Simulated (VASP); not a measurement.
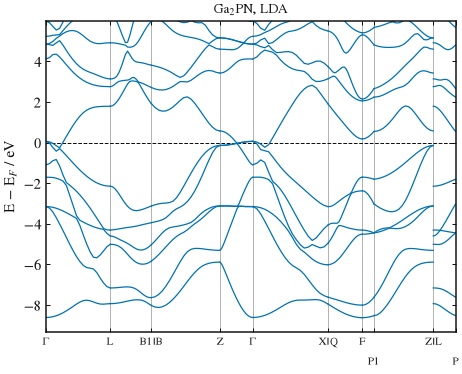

Band structure. Energies are counted from the Fermi level.

The VASP input:

POSCAR:
```
Ga2PN                                   
1.0
   -0.0000000000     -2.4271765578     -2.4271765578
   -2.4271765578     -0.0000000000     -2.4271765578
    2.4748471450      2.4748471450     -4.9020237027
  Ga              N               P             
     2     1     1
Direct
     0.5111614101575283    0.5111614101575283    0.4665157695274160
     0.9868304570431476    0.9868304570431476    0.0395086288705572
     0.8747539379299302    0.8747539379299302    0.3757381862102092
     0.3772541948693941    0.3772541948693941    0.8682374153918178
```

INCAR.step1:
```
SYSTEM = Ga2PN
  PREC = Accurate
  ENCUT = 300
  EDIFF = 1E-6
  ISMEAR = 0
  SIGMA = 0.02
  LREAL = .False.
  LASPH = .True.
  NELM = 60
  ALGO = Normal
  ISIF = 2
  LWAVE = .False.
  LCHARG = .True.
  NBANDS = 26
```

KPOINTS.step1:
```
Automatic mesh
0
Gamma
  4 4 4
  0 0 0
```

INCAR.step2:
```
SYSTEM = Ga2PN
  PREC = Accurate
  ENCUT = 300
  EDIFF = 1E-6
  ISMEAR = 0
  SIGMA = 0.05
  LREAL = .False.
  LASPH = .True.
  NELM = 60
  ALGO = Normal
  ISIF = 2
  LWAVE = .False.
  LCHARG = .False.
  NBANDS = 26
  ICHARG = 11
```

KPOINTS.step2:
```
path GLB1,BZGX,QFP1Z,LP
20
line-mode
reciprocal
 0.0000000000  0.0000000000  0.0000000000  G
 0.0000000000 -0.5000000000  0.0000000000  L

 0.0000000000 -0.5000000000  0.0000000000  L
 0.3750000000 -0.3125000000  0.1875000000  B1

 0.3125000000 -0.3125000000  0.5000000000  B
 0.0000000000  0.0000000000  0.5000000000  Z

 0.0000000000  0.0000000000  0.5000000000  Z
 0.0000000000  0.0000000000  0.0000000000  G

 0.0000000000  0.0000000000  0.0000000000  G
 0.3437500000 -0.3437500000  0.0000000000  X

 0.3437500000 -0.3125000000  0.3437500000  Q
 0.5000000000  0.0000000000  0.5000000000  F

 0.5000000000  0.0000000000  0.5000000000  F
 0.4687500000  0.0000000000  0.6562500000  P1

 0.4687500000  0.0000000000  0.6562500000  P1
 0.0000000000  0.0000000000  0.5000000000  Z

 0.0000000000 -0.5000000000  0.0000000000  L
 0.0000000000 -0.4687500000  0.3437500000  P
```

System: Ga₂PN, space group R3m (No. 160), 4 atoms in the cell.

Level of theory: LDA, VASP PAW LDA potentials, recommended, no spin polarisation, no spin-orbit coupling, 4×4×4 k mesh, 300 eV cutoff, Gaussian smearing of 0.02 eV; code VASP 6.6.1.

### Metal, semiconductor or insulator?

A metal: bands cross the Fermi level along this path.

### Which levels at P1 lie nearest to the Fermi level?

At P1 the nearest levels lie 1.80 eV below and 0.55 eV above the Fermi level.

The k mesh is coarse (spacing up to 0.54 Å⁻¹), so the values aren't converged. The bands overlap only a little at an even electron count, and semilocal functionals can close small gaps, so the real material need not be a metal. The cell comes from a database or a generator and needn't be the stable form of this composition.

Time and hardware: the LDA band structure behind this (4 atoms in its input) took 31 s of wall time on one MPI rank of Intel Xeon 6975P-C (Granite Rapids). The command was `mpirun -np 1 vasp_std > vasp.out`. The host was shared with other jobs, which can slow a run.
